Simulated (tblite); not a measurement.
**CH3OZn: geometry relaxation**

System: CH3OZn, multiplicity 2.
Method: GFN2-xTB geometry optimisation, gas phase (tblite 0.8.0).

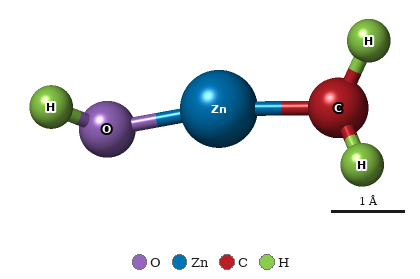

*The input geometry (ball-and-stick view, seen at a tilt). Sticks mark near contacts.*

## Input file
```
{"job": {"kind": "relax", "xc": "GFN2-xTB", "basis": "xTB"}, "charge": 0, "multiplicity": 2}
O      1.904094    -0.873002     1.896958
Zn     1.171107    -0.467491     0.513079
C      0.229086    -0.266973    -0.866297
H      2.862490    -0.906650     2.029245
H      0.384173     0.601890    -1.405290
H      0.076602    -1.138695    -1.434266
```

The first line tells a small driver script what to run in tblite; the rest is the geometry in Å.

Machine: 1 CPU thread, shared host.

Launched with:
```bash
OMP_NUM_THREADS=1 python <driver script> task.json out
```

## Output
```
step      E/eV     max force
  0    -221.23174    4.317
  1    -221.57268    1.750
  2    -221.72257    1.355
  3    -221.87261    0.818
  4    -221.92606    0.707
  5    -221.96494    0.541
  6    -221.99219    0.489
  7    -222.01218    0.471
  8    -222.02881    0.348
  9    -222.03781    0.261
 10    -222.04359    0.284
 11    -222.04939    0.229
 12    -222.05499    0.322
 13    -222.05908    0.292
 14    -222.06182    0.207
 15    -222.06382    0.180
 16    -222.06569    0.243
 17    -222.06886    0.362
 18    -222.07546    0.526
 19    -222.08754    0.652
 20    -222.10089    0.525
 21    -222.10885    0.332
 22    -222.10615    0.597
 23    -222.11225    0.153
 24    -222.11299    0.118
 25    -222.11454    0.076
 26    -222.11500    0.056
 27    -222.11528    0.050
 28    -222.11547    0.072
 29    -222.11564    0.047
 30    -222.11580    0.048
 31    -222.11601    0.053
 32    -222.11620    0.049
 33    -222.11632    0.031
 34    -222.11638    0.029
 35    -222.11642    0.032
 36    -222.11651    0.041
 37    -222.11671    0.055
 38    -222.11708    0.065
 39    -222.11745    0.058
 40    -222.11766    0.048
 41    -222.11784    0.046
 42    -222.11806    0.056
 43    -222.11836    0.079
 44    -222.11894    0.098
 45    -222.11992    0.127
 46    -222.12099    0.111
 47    -222.12172    0.245
 48    -222.12239    0.089
 49    -222.12279    0.038
 50    -222.12290    0.125
 51    -222.12304    0.030
 52    -222.12309    0.012
 53    -222.12312    0.012
 54    -222.12313    0.013
 55    -222.12314    0.016
 56    -222.12320    0.032
 57    -222.12327    0.038
 58    -222.12339    0.039
 59    -222.12352    0.030
 60    -222.12362    0.018
 61    -222.12366    0.012
 62    -222.12366    0.002
```

## Trajectory as extended XYZ (Å, eV, eV/Å), 17 of the 32 frames kept, from step=0 to step=62
```
6
Properties=species:S:1:pos:R:3:forces:R:3 step=0 energy=-221.23174
O     1.9041   -0.8730    1.8970    1.5820  -0.3810   1.2750
Zn    1.1711   -0.4675    0.5131    2.3010  -0.2960   3.6400
C     0.2291   -0.2670   -0.8663   -2.5400   0.0080  -2.8770
H     2.8625   -0.9067    2.0292   -0.6540  -0.0420   0.2020
H     0.3842    0.6019   -1.4053   -0.2050   1.2300  -1.3050
H     0.0766   -1.1387   -1.4343   -0.4840  -0.5190  -0.9350
6
Properties=species:S:1:pos:R:3:forces:R:3 step=4 energy=-221.92606
O     1.9759   -0.9257    2.0650    0.0730  -0.0390   0.0870
Zn    1.2227   -0.4468    0.6163   -0.2220   0.0470   0.0090
C     0.1406   -0.2516   -0.9646    0.5190  -0.0840  -0.1870
H     2.9255   -0.9178    2.0776    0.2600  -0.0720   0.3120
H     0.3414    0.6632   -1.5208   -0.4400  -0.5300  -0.1590
H     0.0215   -1.1722   -1.5400   -0.1890   0.6780  -0.0620
6
Properties=species:S:1:pos:R:3:forces:R:3 step=8 energy=-222.02881
O     2.0234   -0.9438    2.1206   -0.0220   0.1040  -0.3310
Zn    1.2035   -0.4369    0.6543    0.1110  -0.1000   0.1570
C     0.2060   -0.2560   -0.9964    0.1370   0.0000  -0.0900
H     2.9776   -0.9358    2.1564   -0.0500  -0.0270   0.1870
H     0.2551    0.6282   -1.5996   -0.0570   0.2390   0.0320
H    -0.0380   -1.1066   -1.6019   -0.1180  -0.2160   0.0460
6
Properties=species:S:1:pos:R:3:forces:R:3 step=12 energy=-222.05499
O     2.0313   -0.9286    2.0666    0.0220  -0.0740   0.1250
Zn    1.2060   -0.4493    0.6601   -0.0370   0.0700  -0.3120
C     0.2553   -0.2615   -1.0190   -0.0050  -0.0020  -0.0870
H     2.9715   -0.9432    2.2063    0.0690   0.0060   0.1290
H     0.2287    0.6492   -1.5923   -0.0260  -0.0330   0.0820
H    -0.0653   -1.1176   -1.5884   -0.0220   0.0340   0.0620
6
Properties=species:S:1:pos:R:3:forces:R:3 step=16 energy=-222.06569
O     2.0472   -0.9351    2.0605   -0.0200  -0.0190  -0.0680
Zn    1.2171   -0.4463    0.6278    0.2370  -0.0250   0.0500
C     0.2808   -0.2647   -1.0510   -0.0620   0.0000   0.0790
H     2.9779   -0.9467    2.2673   -0.0990   0.0390   0.0310
H     0.1993    0.6601   -1.5883   -0.0230  -0.0030  -0.0390
H    -0.0947   -1.1182   -1.5828   -0.0320   0.0080  -0.0530
6
Properties=species:S:1:pos:R:3:forces:R:3 step=20 energy=-222.10089
O     2.0452   -0.9825    2.0023    0.1730   0.0860  -0.1180
Zn    1.4420   -0.4422    0.4610    0.2650  -0.1580   0.4250
C     0.2594   -0.2724   -1.0349   -0.0480   0.0160  -0.0660
H     2.9002   -0.9084    2.4281   -0.2750  -0.0080  -0.1060
H     0.1416    0.6544   -1.5532   -0.0680   0.2130  -0.1280
H    -0.1609   -1.0999   -1.5699   -0.0470  -0.1500  -0.0070
6
Properties=species:S:1:pos:R:3:forces:R:3 step=24 energy=-222.11299
O     2.0534   -0.9841    1.9773    0.1000  -0.0030   0.0440
Zn    1.4927   -0.4520    0.4477   -0.0120  -0.0390  -0.0170
C     0.2624   -0.2716   -1.0403    0.0180   0.0350  -0.0500
H     2.8724   -0.9032    2.4600   -0.1080  -0.0010  -0.0460
H     0.1239    0.6658   -1.5496   -0.0390  -0.0360  -0.0110
H    -0.1773   -1.1058   -1.5617    0.0410   0.0450   0.0800
6
Properties=species:S:1:pos:R:3:forces:R:3 step=28 energy=-222.11547
O     2.0645   -0.9889    1.9534   -0.0610  -0.0370  -0.0130
Zn    1.5299   -0.4635    0.4171    0.0030   0.0120  -0.0080
C     0.2788   -0.2669   -1.0480    0.0190   0.0110   0.0190
H     2.8418   -0.8974    2.4923    0.0490   0.0170   0.0150
H     0.0998    0.6684   -1.5439   -0.0130   0.0220  -0.0260
H    -0.1873   -1.1026   -1.5374    0.0020  -0.0240   0.0140
6
Properties=species:S:1:pos:R:3:forces:R:3 step=32 energy=-222.11620
O     2.0560   -0.9997    1.9568    0.0080  -0.0080  -0.0070
Zn    1.5318   -0.4619    0.4166    0.0150   0.0160   0.0340
C     0.2788   -0.2612   -1.0436   -0.0160   0.0020  -0.0460
H     2.8422   -0.8919    2.4824   -0.0120  -0.0030  -0.0060
H     0.0986    0.6697   -1.5507   -0.0020  -0.0300   0.0050
H    -0.1799   -1.1060   -1.5280    0.0060   0.0240   0.0200
6
Properties=species:S:1:pos:R:3:forces:R:3 step=34 energy=-222.11638
O     2.0560   -1.0032    1.9588    0.0140  -0.0080  -0.0060
Zn    1.5291   -0.4607    0.4211    0.0000   0.0280   0.0070
C     0.2817   -0.2590   -1.0473    0.0030  -0.0060  -0.0010
H     2.8442   -0.8918    2.4809   -0.0160  -0.0050  -0.0050
H     0.0953    0.6693   -1.5553    0.0060  -0.0070   0.0020
H    -0.1788   -1.1055   -1.5248   -0.0060  -0.0020   0.0030
6
Properties=species:S:1:pos:R:3:forces:R:3 step=38 energy=-222.11708
O     2.0612   -1.0237    1.9414    0.0110  -0.0170   0.0010
Zn    1.5439   -0.4368    0.4193   -0.0360   0.0340  -0.0430
C     0.2975   -0.2575   -1.0559    0.0130  -0.0090   0.0620
H     2.8267   -0.8904    2.4905    0.0030  -0.0030   0.0110
H     0.0836    0.6650   -1.5604    0.0160   0.0370  -0.0220
H    -0.1854   -1.1075   -1.5014   -0.0070  -0.0420  -0.0090
6
Properties=species:S:1:pos:R:3:forces:R:3 step=42 energy=-222.11806
O     2.0632   -1.0463    1.9256    0.0150   0.0020  -0.0310
Zn    1.5375   -0.3980    0.4280   -0.0010  -0.0160   0.0250
C     0.3041   -0.2581   -1.0543   -0.0450   0.0310  -0.0130
H     2.8177   -0.8924    2.4843    0.0080  -0.0060   0.0350
H     0.0891    0.6604   -1.5688    0.0010  -0.0260  -0.0260
H    -0.1840   -1.1167   -1.4815    0.0220   0.0160   0.0120
6
Properties=species:S:1:pos:R:3:forces:R:3 step=46 energy=-222.12099
O     2.0957   -1.0842    1.8917    0.0810   0.0260   0.0260
Zn    1.4817   -0.3279    0.4769    0.0210  -0.0230   0.0420
C     0.2910   -0.2411   -1.0447   -0.0320   0.0020  -0.0730
H     2.8194   -0.9118    2.4889   -0.0940  -0.0120  -0.0570
H     0.1045    0.6432   -1.6278    0.0010  -0.0480   0.0270
H    -0.1647   -1.1291   -1.4515    0.0220   0.0550   0.0360
6
Properties=species:S:1:pos:R:3:forces:R:3 step=50 energy=-222.12290
O     2.1320   -1.1138    1.8338    0.0900   0.0130   0.0860
Zn    1.4783   -0.2755    0.4905   -0.0030   0.0000  -0.0020
C     0.3106   -0.2337   -1.0505   -0.0080   0.0110  -0.0140
H     2.7765   -0.9232    2.5109   -0.0810  -0.0160  -0.0770
H     0.0953    0.6289   -1.6527    0.0080  -0.0030   0.0080
H    -0.1651   -1.1336   -1.3986   -0.0050  -0.0050  -0.0010
6
Properties=species:S:1:pos:R:3:forces:R:3 step=54 energy=-222.12313
O     2.1437   -1.1163    1.8235    0.0020  -0.0120  -0.0030
Zn    1.4757   -0.2678    0.4933   -0.0050  -0.0030   0.0000
C     0.3120   -0.2328   -1.0517    0.0020   0.0000   0.0000
H     2.7674   -0.9266    2.5166    0.0020   0.0130   0.0030
H     0.0953    0.6271   -1.6567    0.0040   0.0020   0.0020
H    -0.1666   -1.1345   -1.3916   -0.0050   0.0000  -0.0030
6
Properties=species:S:1:pos:R:3:forces:R:3 step=58 energy=-222.12339
O     2.1601   -1.1259    1.8199   -0.0210   0.0040  -0.0330
Zn    1.4751   -0.2825    0.4912    0.0010  -0.0080   0.0190
C     0.3131   -0.2345   -1.0554   -0.0040  -0.0080  -0.0050
H     2.7593   -0.9102    2.5266    0.0150   0.0090   0.0110
H     0.0975    0.6316   -1.6524    0.0080  -0.0060   0.0080
H    -0.1776   -1.1296   -1.3965    0.0020   0.0100   0.0000
6
Properties=species:S:1:pos:R:3:forces:R:3 step=62 energy=-222.12366
O     2.1741   -1.1300    1.8161    0.0000  -0.0010  -0.0010
Zn    1.4482   -0.2923    0.5084    0.0000   0.0000   0.0000
C     0.3120   -0.2384   -1.0566    0.0010   0.0010   0.0010
H     2.7650   -0.8982    2.5251    0.0000   0.0000   0.0010
H     0.1118    0.6336   -1.6499    0.0000   0.0000  -0.0010
H    -0.1835   -1.1257   -1.4096   -0.0010  -0.0010   0.0000
```

## Summary

| quantity | value |
| --- | --- |
| outcome | converged |
| total energy | −222.1237 eV |
| wall time | 0.54 s |
| peak memory | 0.17 GiB |

Hardware: one thread of Arm Neoverse N1. The machine was shared with other jobs.
